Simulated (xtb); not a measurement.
# C2H8S2Si (SMILES [SiH3]SCCS) at GFN-FF

Aim: a structure relaxation of C2H8S2Si. 

Program for the calculation: xtb 6.7.1.

7 further runs of the same task are left out: 7 set aside as unsound or not needed.

**1. The system as given**

The species is C2H8S2Si (13 atoms), meant as a singlet with charge 0. As SMILES, `[SiH3]SCCS`. All atoms were displaced at random from a relaxed shape. The run starts from this shape.

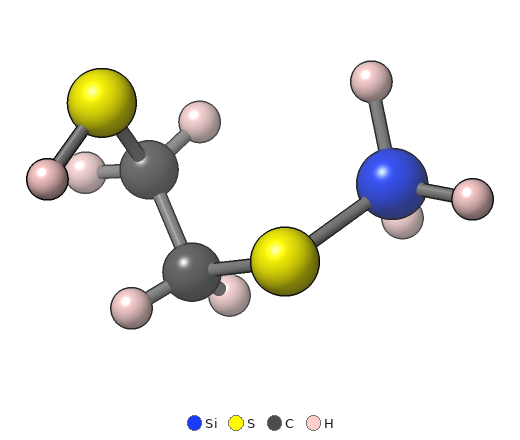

Viewed from a chosen angle; silicon blue, sulfur yellow, carbon dark grey, hydrogen pink.

**2. A geometry optimisation at GFN-FF**

input.inp reads:

```
$chrg 0
$spin 0
$end
```

struc.xyz reads:

```xyz
13
start
Si    -1.582920     0.319230     1.501970
S      0.146570     1.283010     0.890630
C      0.373000     0.820440    -0.830880
C      0.623050    -0.755940    -0.972840
S      2.128020    -1.354770     0.063550
H     -1.947510     0.972490     2.687770
H     -2.554010     0.433800     0.456120
H     -1.401990    -1.118220     1.741110
H      1.176260     1.189070    -1.337920
H     -0.615620     0.988790    -1.282910
H     -0.168400    -1.349160    -0.604940
H      0.852910    -1.097160    -2.046180
H      3.009730    -0.372090    -0.411260
```

Run with:

```console
$ xtb struc.xyz -I input.inp --gff -o lax > out.txt 2> xtb.err
```

The program printed:

```text
* xtb version 6.7.1
[...]
   *** GEOMETRY OPTIMIZATION CONVERGED AFTER 10 ITERATIONS ***
[...]
         ::                     SUMMARY                     ::
         :::::::::::::::::::::::::::::::::::::::::::::::::::::
         :: total energy              -1.481798720326 Eh    ::
         :: gradient norm              0.001396482111 Eh/a0 ::
         ::.................................................::
         :: bond energy               -1.554779043828 Eh    ::
         :: angle energy               0.017899209781 Eh    ::
         :: torsion energy            -0.000442214089 Eh    ::
         :: repulsion energy           0.075252591679 Eh    ::
         :: electrostat energy        -0.009292191220 Eh    ::
         :: dispersion energy         -0.008632696787 Eh    ::
         :: HB energy                 -0.000000027658 Eh    ::
         :: XB energy                  0.000000000000 Eh    ::
         :: bonded atm energy         -0.001804348204 Eh    ::
         :: external energy            0.000000000000 Eh    ::
         :: add. restraining           0.000000000000 Eh    ::
         :: total charge               0.000000000000 e     ::
[...]
molecular dipole:
                 x           y           z       tot (Debye)
 q only:       -0.519       0.066      -0.285       1.514
           -------------------------------------------------
          |                Geometry Summary                 |
[...]
          | TOTAL ENERGY               -1.481798720326 Eh   |
          | GRADIENT NORM               0.001396482111 Eh/α |
           -------------------------------------------------
########################################################################
[WARNING] Runtime exception occurred
-1- gfnff_setup: Could not read topology file.
########################################################################
[...]
```

Standard error:

```text
normal termination of xtb
```

It also wrote xtbopt.xyz:

```text
13
 energy: -1.481798720326 gnorm: 0.001396482111 xtb: 6.7.1
Si          -1.56444852695902        0.32266465851452        1.47042333900929
S            0.23405639713432        1.36001797919442        0.82714379312277
C            0.44143943249542        0.73449414208533       -0.81806003441382
C            0.67842393838494       -0.76514581847980       -0.88971253555514
S            2.11641752851599       -1.32402969188290       -0.00762394049029
H           -2.14037981318794        0.87148190616858        2.69615389149085
H           -2.65802110784473        0.36912237118773        0.50075158026850
H           -1.37136581707543       -1.09781168180657        1.76383531928098
H            1.28607647391358        1.26919257326549       -1.26316951135565
H           -0.44264479727168        1.02042726090586       -1.39679908093734
H           -0.17947210580862       -1.29858906000220       -0.46938854479518
H            0.76138297617233       -1.09945529049153       -1.92975555668525
H            2.87762542153092       -0.40287934865875       -0.62957871893987
```

Run time: 0.11 s. Hardware: 1 thread of Intel Xeon at 2.50GHz (Skylake/Cascade Lake), shared host.

The path in brief:

```
step  energy from the first frame kept (eV)
   0                                 0.0000
   1                                -0.5341
   2                                -0.7511
   3                                -0.7731
   4                                -0.7872
   5                                -0.7898
   6                                -0.7913
   7                                -0.7919
   8                                -0.7926
   9                                -0.7929
```

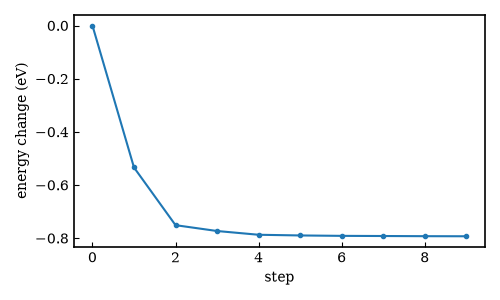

Energy along the run.

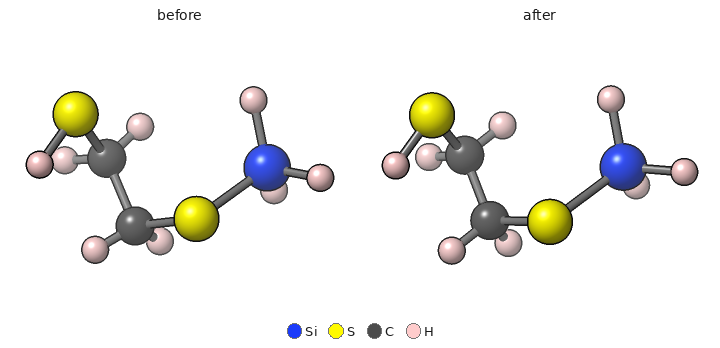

Before and after, at one scale.

After the run. Bond lengths: Si1–S2 2.174 Å, S2–C3 1.772 Å, C3–C4 1.520 Å, C4–S5 1.777 Å, Si1–H6 1.461 Å, Si1–H7 1.462 Å, Si1–H8 1.463 Å, C3–H9 1.094 Å, C3–H10 1.095 Å, C4–H11 1.094 Å, C4–H12 1.096 Å, S5–H13 1.347 Å. Some angles: Si1–S2–C3 101.7°, S2–C3–C4 114.2°, C3–C4–S5 114.4°, S2–Si1–H6 113.3°, S2–Si1–H7 114.0°, S2–Si1–H8 114.4°, S2–C3–H9 107.2°, S2–C3–H10 107.7°, C4–C3–H9 110.0°, C4–C3–H10 111.0°.

**3. Summary of results**

Level: GFN-FF.

```
                           quantity          value
     steric energy (arbitrary zero)    -1.48180 Eh
dipole moment (from atomic charges)         1.51 D
                  dispersion energy  -22.67 kJ/mol
```

In words: At the final geometry: Bond lengths: Si1–S2 2.174 Å, S2–C3 1.772 Å, C3–C4 1.520 Å, C4–S5 1.777 Å, Si1–H6 1.461 Å, Si1–H7 1.462 Å, Si1–H8 1.463 Å, C3–H9 1.094 Å, C3–H10 1.095 Å, C4–H11 1.094 Å, C4–H12 1.096 Å, S5–H13 1.347 Å. Some angles: Si1–S2–C3 101.7°, S2–C3–C4 114.2°, C3–C4–S5 114.4°, S2–Si1–H6 113.3°, S2–Si1–H7 114.0°, S2–Si1–H8 114.4°, S2–C3–H9 107.2°, S2–C3–H10 107.7°, C4–C3–H9 110.0°, C4–C3–H10 111.0°. The optimisation took 10 steps and changed the energy by -0.793 eV.
